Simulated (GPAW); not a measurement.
# The band structure of SiO₂

A single layer of SiO₂ with a hexagonal cell, 2.2 Å from its lowest to its highest nuclei, with a = 2.630 Å in the plane. These bands were computed with PBE in GPAW (a plane-wave cutoff of 600 eV). Dots are the computed points. Zero is the top of the valence band.

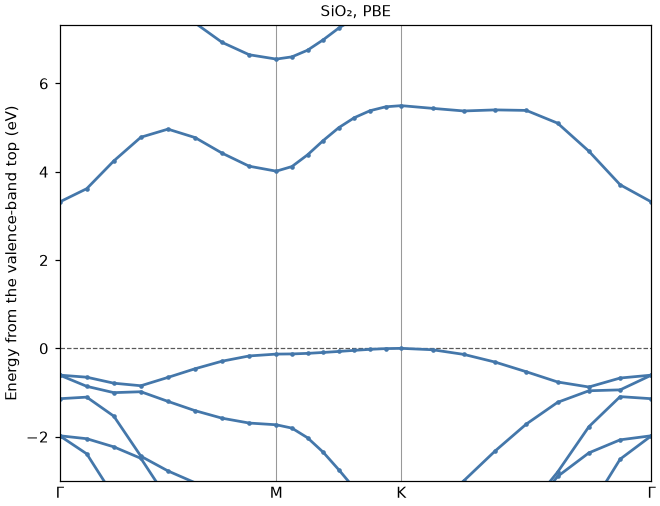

On the lines shown, the highest filled state is at K, the lowest empty one at Γ. That makes an indirect gap of 3.32 eV. Vertical transitions start at 3.92 eV, at Γ. PBE as a rule gives too small a gap, so the measured one is probably larger.

```
point  highest filled (eV)  lowest empty (eV)  difference (eV)
    Γ                −0.61               3.32             3.92
    M                −0.13               4.01             4.14
    K                 0.00               5.50             5.50
```

Wall times in the study that this comes from, which may hold more runs than are used here (GPAW, PBE, SiO2, 3 atoms, cutoff 600 eV), all on 8 MPI ranks of Arm Neoverse V1, shared host:

| run | k-mesh | wall time |
| --- | --- | --- |
| SCF | 15×15×1 | 5.8 s |
| bands | – | 5.3 s |

Each time is that of one step. Some steps read the files of earlier runs, which need not all be listed here.
